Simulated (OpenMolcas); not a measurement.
# A workflow on GaBr (SMILES [Ga][Br])

Aim: a single-point energy (singlet GaBr, HF/ANO-R0), then the energy (singlet GaBr, CASSCF(2,2)/ANO-R2), then a single-point energy (singlet GaBr, CASPT2(2,2)/ANO-R2), then the energy (doublet GaBr+, CASPT2(1,2)/ANO-R2) of BrGa. 

The results are computed with OpenMolcas 26.06.

## 1. The molecule

The species is GaBr (2 atoms), meant as a singlet with charge 0. As SMILES, `[Ga][Br]`. The shape is that of a PBE0-D4/def2-TZVP optimisation.

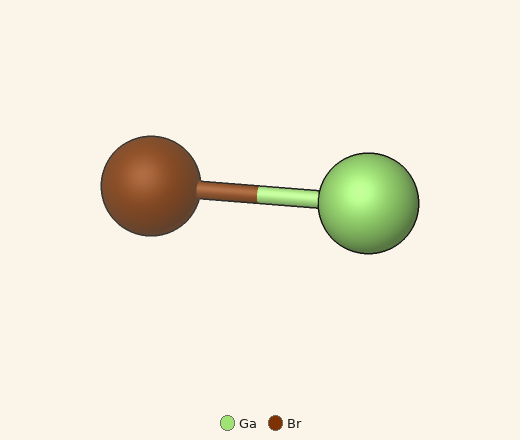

Viewed from a chosen angle; gallium green, bromine brown.

## 2. The energy at HF/ANO-R0 (sfX2C) (run 1)

step1.inp reads:

```
* BrGa Hartree-Fock
>>> EXPORT MOLCAS_PRINT=2

&gateway
  coord
  2
  angstrom
  Ga       0.000000       0.000000       0.013830
  Br       0.000000       0.000000       2.388120
  basis
  ANO-R0
  group
  NoSym

&seward

&scf
  prorbitals
  1 1
```

Launch:

```bash
$ export MOLCAS_MEM=1860
$ pymolcas step1.inp > step1.log
```

What it wrote:

```text
--- Start Module: gateway ---
[...]
--- Stop Module: gateway /rc=_RC_ALL_IS_WELL_ ---
--- Start Module: seward ---
[...]
      Basis functions           36
--- Stop Module: seward /rc=_RC_ALL_IS_WELL_ ---
[...]
--- Start Module: scf ---
[...]
       Convergence after   8 Iterations
[...]
::    Total SCF energy                              -4546.7819065207
[...]
      Total spin, S                                     0.0000000000
[...]
      Total electronic charge=   66.000000
      Total            charge=   -0.000000
[...]
      Dipole Moment (debye):
      Origin of the operator (angstrom)=    0.0000    0.0000    1.2812
                   X=  4.7806E-13               Y=  8.0121E-14               Z= -1.9879E+00           Total=  1.9879E+00
      Quadrupole Moment (debye*angstrom):
[...]
--- Stop Module: scf /rc=_RC_ALL_IS_WELL_ ---
[...]
```

It took 3.6 s on 1 thread of Arm Neoverse V1, shared host; peak memory 0.42 GiB.

## 3. The energy at CASSCF(2,2)/ANO-R2 (sfX2C, RICD fitting) (run 2)

step2.inp reads:

```
>>> EXPORT MOLCAS_PRINT=2

&gateway
  coord
  2
  angstrom
  Ga       0.000000       0.000000       0.013830
  Br       0.000000       0.000000       2.388120
  basis = ANO-R0
  group = NoSym

&seward

&rasscf
  fileorb = $CurrDir/step1.ScfOrb
  spin = 1
  nactel = 2 0 0
  inactive = 32
  ras2 = 2
  orblisting = Nothing
>>> COPY $Project.RunFile RUNFIL1
>>> COPY $Project.RasOrb INPORB

&gateway
  coord
  2
  angstrom
  Ga       0.000000       0.000000       0.013830
  Br       0.000000       0.000000       2.388120
  basis = ANO-R2
  group = NoSym
  ricd

&seward
>>> COPY $Project.RunFile RUNFIL2

&expbas

&rasscf
  fileorb = $Project.ExpOrb
  spin = 1
  nactel = 2 0 0
  inactive = 32
  ras2 = 2
  orblisting = Nothing
  orbappear = Compact
```

Launch:

```bash
$ export MOLCAS_MEM=1860
$ pymolcas step2.inp > step2.log
```

What it wrote:

```text
--- Start Module: gateway ---
[...]
      Basis functions           36
[...]
      Number of active orbitals                  2
[...]
      Spin quantum number                      0.0
[...]
      Active orbitals                            2
[...]
      Number of CSFs                             3
[...]
      Number of root(s) required                 1
[...]
      Convergence after  9 iterations
[...]
      printout of CI-coefficients larger than  0.05 for root  1
      energy=   -4546.789542
      conf/sym  11     Coeff  Weight
             1  20   0.99216 0.98439
             3  02  -0.12495 0.01561
      Natural orbitals and occupation numbers for root  1
      sym 1:   1.968777   0.031223
      ************************************************************************************************************************
      *                                                    Final results                                                     *
[...]
::    RASSCF root number  1 Total energy:  -4546.78954196
[...]
      Basis functions          135
[...]
      Convergence after 11 iterations
[...]
      Natural orbitals and occupation numbers for root  1
      sym 1:   1.948765   0.051235
      ************************************************************************************************************************
      *                                                    Final results                                                     *
[...]
::    RASSCF root number  1 Total energy:  -4546.85805488
[...]
      Total electronic charge=   66.000000
      Total            charge=   -0.000000
[...]
      Dipole Moment (debye):
      Origin of the operator (angstrom)=    0.0000    0.0000    1.2812
                   X= -6.7287E-12               Y=  5.0243E-12               Z= -2.8875E+00           Total=  2.8875E+00
      Quadrupole Moment (debye*angstrom):
[...]
```

Wall time 43 s (1 thread of Arm Neoverse V1, shared host); peak memory 0.42 GiB.

Run 3 isn't shown in full; the table further down has it.

## 4. The doublet cation: a single-point energy at CASPT2(1,2)/ANO-R2 (sfX2C, RICD fitting, ipea shift 0.25 Eh, pt2 variant SS) (run 4)

step4.input reads:

```
&gateway
coord
2
angstrom
Ga       0.000000       0.000000       0.013830
Br       0.000000       0.000000       2.388120
basis = ANO-R2
group = NoSym
ricd
&seward
&rasscf
fileorb = $CurrDir/step2.RasOrb
spin = 2
nactel = 1 0 0
inactive = 32
ras2 = 2
orblisting = Nothing
orbappear = Compact
&caspt2
imaginary = 0.2
```

Launch:

```bash
$ export MOLCAS_MEM=1860
$ pymolcas step4.input > step4.log
```

What it wrote:

```text
--- Start Module: gateway ---
[...]
--- Stop Module: gateway /rc=_RC_ALL_IS_WELL_ ---
[...]
      Basis functions          135
[...]
--- Start Module: rasscf ---
[...]
      Number of active orbitals                  2
[...]
      Spin quantum number                      0.5
[...]
      Active orbitals                            2
[...]
      Number of CSFs                             2
[...]
      Number of root(s) required                 1
[...]
      Convergence after 18 iterations
[...]
      printout of CI-coefficients larger than  0.05 for root  1
      energy=   -4546.517012
      conf/sym  11     Coeff  Weight
             1  u0   1.00000 1.00000
      Natural orbitals and occupation numbers for root  1
      sym 1:   1.000000   0.000000
      ************************************************************************************************************************
      *                                                    Final results                                                     *
[...]
::    RASSCF root number  1 Total energy:  -4546.51701197
[...]
      Total electronic charge=   65.000000
      Total            charge=    1.000000
[...]
      Dipole Moment (debye):
      Origin of the operator (angstrom)=    0.0000    0.0000    1.2812
                   X=  5.2387E-13               Y=  1.1399E-13               Z= -5.6501E+00           Total=  5.6501E+00
      Center of Charge (angstrom)
[...]
--- Stop Module: rasscf /rc=_RC_ALL_IS_WELL_ ---
[...]
--- Start Module: caspt2 ---
[...]
      E2 (Variational):          -0.1950270081
      Total energy:           -4546.7120389814
[...]
      Reference weight:           0.92210
[...]
::    CASPT2 Root  1     Total energy:  -4546.71203898
[...]
--- Stop Module: caspt2 /rc=_RC_ALL_IS_WELL_ ---
[...]
```

It took 51 s on 1 thread of Arm Neoverse V1, shared host; peak memory 0.36 GiB.

## 5. All runs side by side

```tsv
run	level	integral approximation	active rule	partner	energy (Eh)	dipole moment (D) of the reference	wall time
1	HF/ANO-R0 (sfX2C)	none	–	base	-4546.781907	1.99	3.6 s
2	CASSCF(2,2)/ANO-R2 (sfX2C, RICD fitting)	RICD	frontier window	base	-4546.858055	2.89	43 s
3	CASPT2(2,2)/ANO-R2 (sfX2C, RICD fitting, ipea shift 0.25 Eh, pt2 variant SS)	RICD	frontier window	base	-4547.059623	2.89	37 s
4	CASPT2(1,2)/ANO-R2 (sfX2C, RICD fitting, ipea shift 0.25 Eh, pt2 variant SS)	RICD	frontier window	cation	–	–	51 s
```

## 6. Results

| quantity | value |
| --- | --- |
| run 3, CASPT2(2,2)/ANO-R2: total energy | -4547.05962 Eh |
| run 3, CASPT2(2,2)/ANO-R2: dipole moment (CASSCF density) | 2.89 D |

What this shows: In run 1 the basis is minimal, so the values are rough. All runs together took 2.2 min, the longest 51 s. 1 of the 4 runs ended normally but are set aside, since settings or state are in doubt.
